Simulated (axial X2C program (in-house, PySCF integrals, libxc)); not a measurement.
Run report: AtSe⁺, relativistic diatomic calculation

AtSe⁺, single determinant with M_S = 1 and |Λ| = 0. Computed at this level: LDA, spin-free X2C-1e, At dyall-cv3z, Se dyall-cv3z (cores contracted) (axial X2C program (in-house, PySCF integrals, libxc)).

The input:
```
{"zs": [85, 34], "q": 1, "bas": ["dyall-cv3z", "dyall-cv3z"], "levels": ["PBE0", "HF", "LDA"], "cc": true, "r0": 2.63, "thr": -1.0, "nmax": 90, "npts": 10, "nst": 2, "ntry": 6}
```

The line is the task of a batch: nuclear charges, charge, bases, the levels to run, a first guess of the distance and further settings. This report covers LDA without spin-orbit coupling. The log is that of the reference distance 2.459 Å.

Hardware: 1 thread of Arm Neoverse V1, 24 GiB of memory available, shared host.

Launched within a batch (the task file carries these settings):
```bash
python <driver script> task.json out
```

The program's output:
```
spin-free X2C-1e  LDA
basis functions 250  fitting functions 1408  grid points 5803
iter        total energy     max residual
   1     -25286.600631986     3.01e+00
   2     -25286.623398195     3.12e-02
   3     -25286.624448510     2.16e-01
   4     -25286.624622417     4.44e-02
   5     -25286.624969358     4.19e-02
   6     -25286.624982874     6.82e-03
   7     -25286.624985620     3.39e-03
   8     -25286.624985762     1.30e-03
   9     -25286.624985811     3.09e-04
  10     -25286.624985813     1.75e-04
  11     -25286.624985813     3.24e-05
  12     -25286.624985813     3.47e-05
  13     -25286.624985813     4.74e-06
converged
one-electron -35809.29493882  Coulomb 10393.21477870  exact exchange 0.00000000  xc functional -492.47330864  nuclear repulsion 621.92848294
```

The points of the curve:

| R (Å) | E (hartree) | dipole (D; origin at the first atom, positive when the second is positive) | highest filled (eV) | lowest empty (eV) |
| --- | --- | --- | --- | --- |
| 2.139 | −25286.581769 | 3.27 | −12.09 | −11.19 |
| 2.238 | −25286.608328 | 3.58 | −12.22 | −11.32 |
| 2.312 | −25286.619108 | 3.83 | −12.32 | −11.41 |
| 2.385 | −25286.624173 | 4.09 | −12.40 | −11.50 |
| 2.459 | −25286.624986 | 4.36 | −12.48 | −11.57 |
| 2.545 | −25286.622030 | 4.67 | −12.56 | −11.65 |
| 2.631 | −25286.616156 | 4.99 | −12.62 | −11.72 |
| 2.742 | −25286.605889 | 5.39 | −12.69 | −11.80 |
| 2.877 | −25286.591206 | 5.89 | −12.74 | −11.87 |

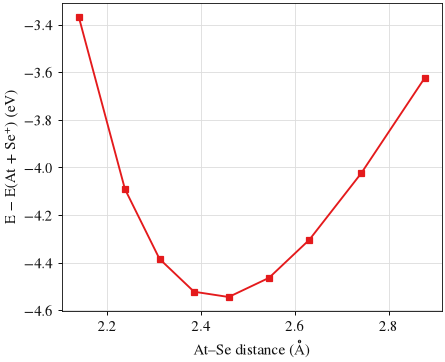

*Energy at 9 bond lengths, for one set of occupations held fixed; the line joins the points.*

A polynomial of degree 6 through 9 points gives rₑ = 2.438 Å, ωₑ = 282.8 cm⁻¹, ωₑxₑ = 0.54 cm⁻¹ and Bₑ = 0.04899 cm⁻¹. The minimum lies 4.55 eV below At + Se⁺, each computed as one determinant at the same level.

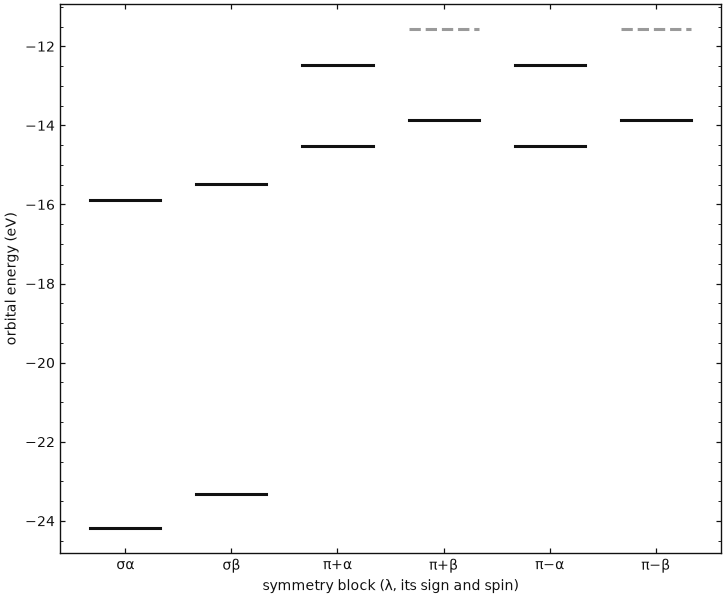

*Orbital energies near the frontier at 2.46 Å, filled (solid) and empty (dashed); a label such as π−α means λ = −1 and α spin.*

The highest filled orbital (π−α; 50 % Se p, 46 % At p) lies at −12.48 eV, the lowest empty one (π+β; 63 % Se p, 34 % At p) at −11.57 eV.

Summary:

| quantity | value |
| --- | --- |
| outcome | converged |
| bond length rₑ | 2.438 Å |
| ωₑ | 282.8 cm⁻¹ |
| energy at the minimum | −25286.62512 hartree |
| depth below the fragments | 4.55 eV |
| largest ⟨S²⟩ along the curve | 2.01 |
| wall time | 4.9 s |
| peak memory | 0.88 GiB |

Notes:

Caveats: 9 of the 10 points asked for were kept.
